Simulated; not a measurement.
## Single-point calculation of Na

The run: single-point calculation of Na (Im-3m, 1 atom in the cell). Method and program: DFT, PBE, all-electron LAPW.

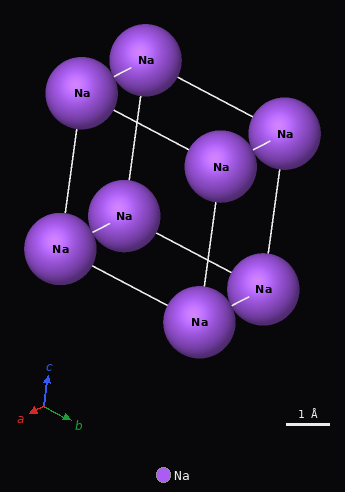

Figure 1. The structure as given in the input (spheres-only view of the cell of the calculation, seen slightly off an axis).

## Input file
```yaml
crystal:
  lattice:
    - [-2.1327375203, 2.1327375203, 2.1327375203]
    - [2.1327375203, -2.1327375203, 2.1327375203]
    - [2.1327375203, 2.1327375203, -2.1327375203]
  atoms:
    - { symbol: Na, position: [0.0, 0.0, 0.0] }
kpoints:
  mp_grid: { grid: [13, 13, 13] }
scf:
  max_iter: 50
hamiltonian:
  xc: pbe
  pseudopotentials: { kind: all_electron, lapw: { basis_error: 0.0005 } }
output:
  forces: true
  stress: true
  eigenvalues: true
```

Command:
```bash
dft run input.yaml --threads 1 --pin off --max-ram 2048MiB --backend cpu --events-out ev --progress --plain --runs-dir out
```

## Output
```
Error: YAML parse error: `scf.occupations.method` is required: fixed only where the cell keeps a band gap throughout the run, explicit beside scf.occupations.values (under evaluate: without them), else a smearing such as fermi_dirac (scf.occupations.width is optional; its entry in the input reference gives the default)
```

## What the run reported

| quantity | value |
| --- | --- |
| outcome | refused by the program |
| space group (tolerance 0.01 Å) | Im-3m (229) |
| hardware | 1 thread of Arm Neoverse V2, 24 GiB of memory available, shared host |

## Diagnosis

The input was spoiled on purpose: no occupation method (`scf.occupations`). The program refused the input: “YAML parse error: `scf.occupations.method` is required: fixed only where the cell keeps a band gap throughout the run, explicit beside scf.occupations.values (under evaluate: without them), else a smearing such as fermi_dirac (scf.occupations.width is optional; its entry in the input reference gives the default)”

Run time: the run behind this lasted 0.02 s of wall time on one thread of Arm Neoverse V2. The machine was shared, so the time is rough. The program was a development build.
